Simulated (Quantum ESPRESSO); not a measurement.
# AlP: electron bands

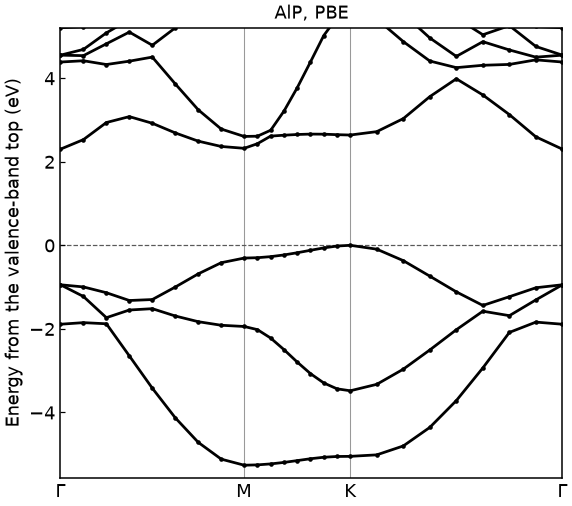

A single layer of AlP with a hexagonal cell, flat, a = 3.940 Å in the plane. The plot shows bands calculated in Quantum ESPRESSO with the PBE functional (a plane-wave cutoff of 490 eV). Dots are the computed points. Zero is the top of the valence band.

On the lines shown, the highest filled state is at K, the lowest empty one at Γ. The gap between them is 2.30 eV and indirect; the smallest vertical gap is 2.63 eV, at M. The top valence bands (3 of them) reach down to −5.3 eV. Gaps from PBE tend to fall short of measured ones, often by a third or more.

| point | highest filled (eV) | lowest empty (eV) | difference (eV) |
| --- | --- | --- | --- |
| Γ | −0.94 | 2.30 | 3.24 |
| M | −0.31 | 2.32 | 2.63 |
| K | 0.00 | 2.64 | 2.64 |

Measured cost of this study's runs, whether or not they are used above (Quantum ESPRESSO's pw.x, PBE, AlP, 2 atoms, cutoff 36 Ry), all on 4 MPI ranks of Arm Neoverse V1, shared host:

| run | k-mesh | wall time |
| --- | --- | --- |
| SCF | 9×9×1 | 3.6 s |
| bands at fixed density | – | 3.5 s |

Each time is that of one step. Some steps read the files of earlier runs, which need not all be listed here.

[This study's Quantum ESPRESSO runs used version 7.5.]
